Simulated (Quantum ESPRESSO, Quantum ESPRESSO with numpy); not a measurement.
# CdH2 (invented, CdI2 type): Seebeck coefficient, 600 K against p-type doping, fitted and tested on a withheld row

System: CdH2 (invented, CdI2 type), 1 Cd and 2 H in the cell, space group P-3m1. Cell as run: a = 3.170, b = 3.170, c = 5.156 Å, angles 90.0, 90.0, 120.0°, 3 atoms. From the study “CdH2 (invented, CdI2 type): band edges, effective masses and transport”.

Method: DFT PBE, scalar-relativistic, plane waves, SG15 norm-conserving pseudopotentials (Quantum ESPRESSO 7.5). Settings shared by all rows: cutoff 60 Ry. Semilocal functionals usually give gaps that are too small, and light masses that are too light along with them. Spin–orbit coupling is left out, which can shift and split bands of the heavier elements. The structure was built on a prototype and is not known to exist; its stability against other structures was not tested.

Mean of the diagonal.

Results; the value marked ? is withheld:

| p-type doping (cm⁻³) | Seebeck coefficient, 600 K (μV/K) |
| --- | --- |
| 1.000e17 | 925.9 |
| 1.000e18 | 727.5 |
| 3.000e18 | 632.9 |
| 1.000e19 | 529.3 |
| 3.000e19 | ? |
| 1.000e20 | 333.6 |
| 3.000e20 | 244.5 |
| 1.000e21 | 158.2 |

**Question.** What Seebeck coefficient, 600 K should the row at p-type doping = 3.000e19 cm⁻³ hold? Fit a suitable law to the other rows.

**Law.** For a non-degenerate semiconductor the Seebeck coefficient moves by (k/e) ln 10 = 198 μV/K for each decade of carriers, a straight line in log10 n. Only rows with |S| over 200 μV/K (a picked bound, near the onset of degeneracy) and past any maximum of |S| are used. In symbols, S = c0 + c1 log10 n, with Seebeck coefficient, 600 K in μV/K.

**Fit.** Least squares on 6 rows: the means are 18.8257 for log10 n and 565.617 for the value; the sums about the means are Sxx = 8.27271 and Sxy = -1623.95. So c1 = Sxy/Sxx = -196.302 and c0 = 565.617 − c1 × 18.8257 = 4261.12.

| p-type doping (cm⁻³) | log10 n | computed | fit | computed − fit |
| --- | --- | --- | --- | --- |
| 1.000e17 | 17 | 925.9 | 923.99 | 1.91 |
| 1.000e18 | 18 | 727.5 | 727.68 | -0.18 |
| 3.000e18 | 18.477 | 632.9 | 634.05 | -1.15 |
| 1.000e19 | 19 | 529.3 | 531.38 | -2.08 |
| 1.000e20 | 20 | 333.6 | 335.08 | -1.48 |
| 3.000e20 | 20.477 | 244.5 | 241.44 | 3.06 |

The slope is -196 μV/K a decade, 99 % of the non-degenerate 198.

**Prediction.** At p-type doping = 3.000e19 cm⁻³, log10 n = 19.477, so the law predicts 437.75 μV/K. The computed value is 435.2 μV/K, 2.55 below the prediction (0.6 % of it). The row lies between fitted rows, so this is an interpolation. The miss is 1.4 times the rms residual of the fit, 1.87.

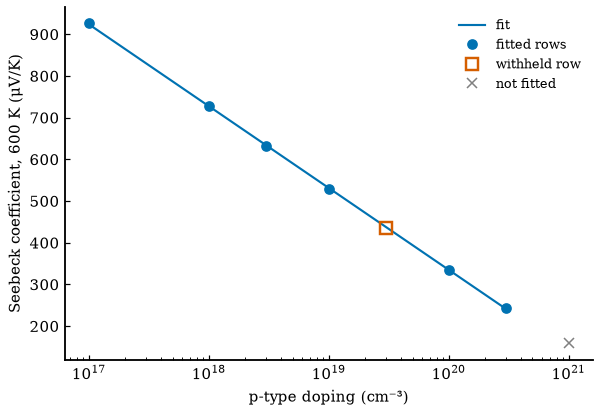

The rows, the fitted law and the withheld row.

Measured cost of this study's runs, whether or not they are used above (Quantum ESPRESSO's pw.x, PBE, CdH2, 3 atoms, cutoff 60 Ry), all on 4 MPI ranks of Arm Neoverse V1, shared host:

| run | k-mesh | dense mesh | runs | wall time |
| --- | --- | --- | --- | --- |
| SCF | 6×6×4 | – | 1 | 4 s |
| cell relaxation | 9×9×4 | – | 1 | 1.8 min |
| SCF | 9×9×4 | – | 1 | 6.5 s |
| states at fixed density | 18×18×8 | 18×18×8 | 1 | 27 s |
| bands at fixed density | – | – | 4 | 2.5 to 11 s each |

Each time is that of one step. Some steps read the files of earlier runs, which need not all be listed here.

[Hosts, paths, dates, database ids (printed as entryN), source tags and the programs' standing remarks are cut or masked in the printed files.]
